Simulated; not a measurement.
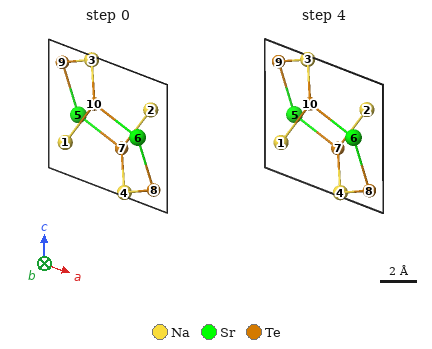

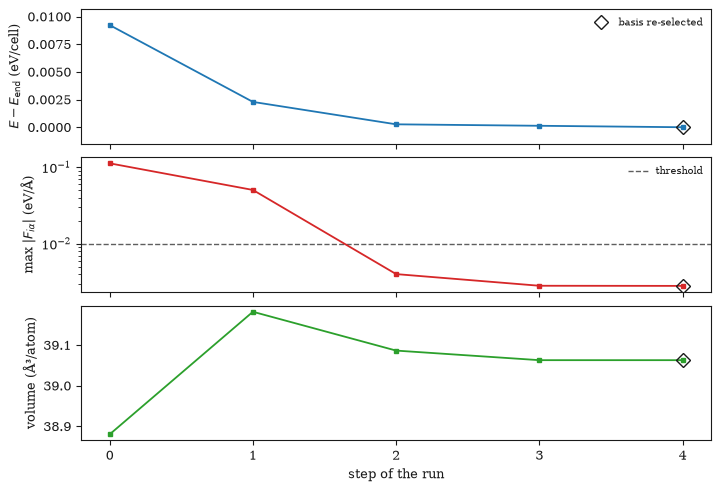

First and last geometry of a relaxation of solid Na$_{2}$SrTe$_{2}$ (built on the K2SiP2-72 type type), with the history of the run. A ball-and-stick model of the cell of the calculation, seen along the b axis.

Method: DFT, r2SCAN+rVV10, plane waves, PAW. Set-up: plane-wave cutoff 500 eV; k-point mesh 4 × 4 × 4; occupations fermi dirac; smearing width 0.03 eV; no spin polarisation; cell and atoms relaxed; force threshold 0.01 eV/Å; at most 120 steps.

Question: What do the curves and the structures tell?

Answer: It converged. Over 3 accepted moves (4 points after the start) the energy falls by 9.2 meV per cell of the calculation. Largest force component: 0.11 eV/Å at the start, 0.0028 eV/Å at the end. The pressure goes from 0.26 to −0.01 GPa. At 1 point the geometry stayed and the basis and grid were re-selected for the new cell (energy shift of 0.1 meV per cell of the calculation at most each time). The largest moves relative to the cell, 0.024 Å, are those of Te7, Te8, Te9 and Te10. Te7 goes along [1 −1 0]. By element the largest moves are Te 0.024 Å, Na 0.010 Å. Sr stays in place. The drawn cell changes as follows: a = b = c 8.125 → 8.131 Å (+0.1 %), α 117.5° → 117.2°, β 93.1° → 93.5°; the volume changes by +0.5 %. Some distances before and after: Sr5–Te10 3.199 → 3.224 Å, Na1–Te9 3.045 → 3.039 Å, Na1–Te10 3.004 → 2.999 Å. The space group stays Ibam (No. 72). The run took 2 min on 4 threads of Arm Neoverse V2, with other jobs on the host, peak memory 2.8 GiB.

| step | E − E(0), meV/atom | largest force component, eV/Å | pressure, GPa | volume, Å³/atom | note |
| --- | --- | --- | --- | --- | --- |
| 0 | 0.00 | 0.1124 | 0.26 | 38.880 |  |
| 1 | -0.69 | 0.0504 | -0.14 | 39.182 |  |
| 2 | -0.90 | 0.0040 | -0.02 | 39.086 |  |
| 3 | -0.91 | 0.0028 | -0.01 | 39.063 |  |
| 4 | -0.92 | 0.0028 | -0.01 | 39.063 | same geometry, new basis |
